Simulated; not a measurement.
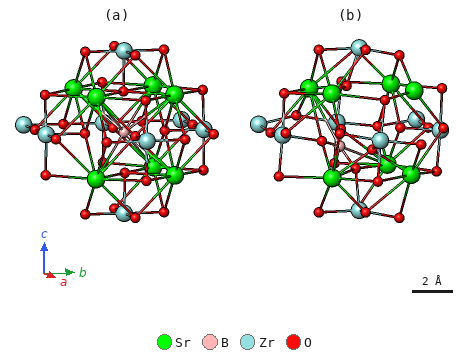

The structure of a defect cell of composition Sr7BZr7O24 before (left) and after (right) a relaxation, at one scale.

Style: ball-and-stick. Shown: the atoms within 5.8 Å of the atom that moves most (axes of the cell of the calculation (origin shifted)), slightly off an axis.

Computed with an electronic-structure code, DFT, PBEsol, PAW, plane waves. Settings: plane-wave cutoff 420 eV; k-point mesh 1 × 1 × 1; mesh shifted by (0.25, 0.25, 0.25); collinear spin; atoms relaxed in a fixed cell; force threshold 0.03 eV/Å; at most 80 steps.

### Describe what moved and what it gained.

After 21 geometry steps the energy has fallen by 8.613 eV per cell of the calculation. The largest force component goes from 2.9 to 0.017 eV/Å. The B atom moves most: 1.33 Å along [−1 −1 −1]. By element the largest moves are B 1.33 Å, O 0.72 Å, Sr 0.39 Å, Zr 0.17 Å. The lattice vectors keep their values. Near-neighbour distances that change, for instance: B–Sr 3.596 → 5.312 Å, B–O 2.070 → 3.264 Å, B–Sr 3.569 → 4.378 Å, O–Sr 2.911 → 3.668 Å. New bonds form: B–O (2.04 → 1.39 Å), B–O (2.05 → 1.39 Å), B–O (2.07 → 1.39 Å). Among the angles between lasting bonds that change: Zr–O–Zr 178.9° → 155.7°, Zr–O–Zr 178.3° → 155.2°, O–Zr–O 179.1° → 156.4°. Cost: 29 s on 1 × NVIDIA GB300 Max-Q with 8 threads of Arm Neoverse-V2, peak memory 2 GiB.

Limits of the set-up: the periodic images lie only 8.3 Å apart, so the values are limited by the cell's size.
